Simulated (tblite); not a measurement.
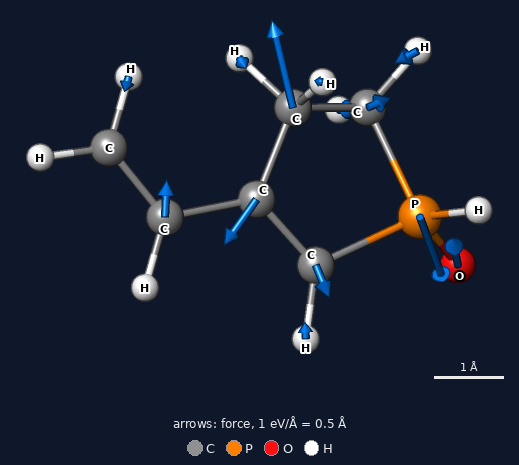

Starting geometry of C6H9OP with the computed forces as blue arrows. Style: ball-and-stick. Shown at a tilt.

Method: GFN2-xTB geometry optimisation, gas phase (tblite 0.8.0). 

### What follows when this structure is relaxed?

It isn't relaxed: the largest force vector, on the P atom, is 3.33 eV/Å. The final displacements have little in common with the starting forces (cosine between the two patterns 0.23). Over 55 geometry steps the energy falls by 7.78 kcal/mol. The largest move after the best rigid fit is that of an H atom, 0.25 Å. Largest moves by element: H 0.25 Å, C 0.11 Å, P 0.11 Å, O 0.11 Å. Near-neighbour distances that change, for instance: C–C 1.463 → 1.510 Å, O–P 1.498 → 1.464 Å, C–C 1.502 → 1.529 Å, C–P 1.809 → 1.834 Å. Bond angles that change, for instance: C–P–H 111.0° → 105.2°, P–C–C 99.7° → 105.4°, C–P–O 113.8° → 119.4°. Cost: 0.28 s on 1 thread of Arm Neoverse V2, on a shared host.
